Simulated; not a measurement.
# Ba on Hf(0001): the work function

The potential energy of an electron, averaged over planes parallel to the surface, for a clean slab of Hf(0001) and one with Ba on its upper face (PBE). Zero is each slab's Fermi level.

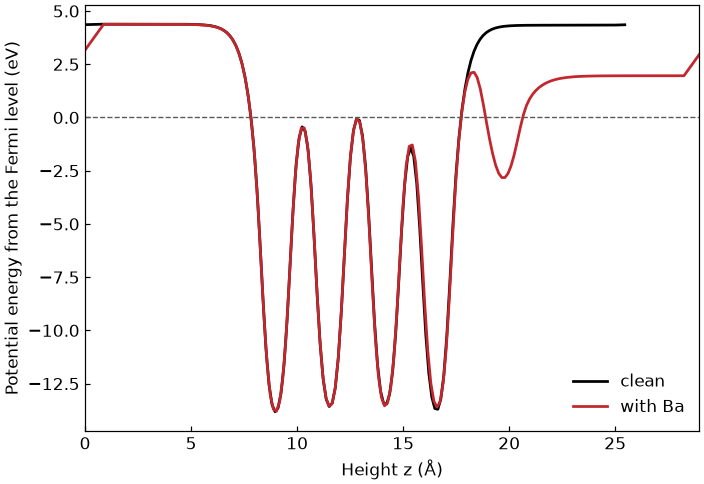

There is one Ba atom to 35.5 Å² of surface. Ba lowers the work function of the covered face from 4.33 to 1.96 eV; the bare lower face of the same slab stays at 4.37 eV. A drop means that the layer carries a dipole with its positive end outwards, of 0.47 e Å for each adsorbate. The slopes at the cell's edges are the counter-step of the dipole correction.

Values given without a source come from calculations.

What the underlying runs cost (PBE, cutoff 420 eV), all on 4 threads of Arm Neoverse V1, shared host:

| run | formula | atoms | k-mesh | wall time |
| --- | --- | --- | --- | --- |
| relaxation of atoms | Hf | 4 | 12×12×1 | 34 s |
| relaxation of atoms and DOS | BaHf16 | 17 | 6×6×1 | 9 min |
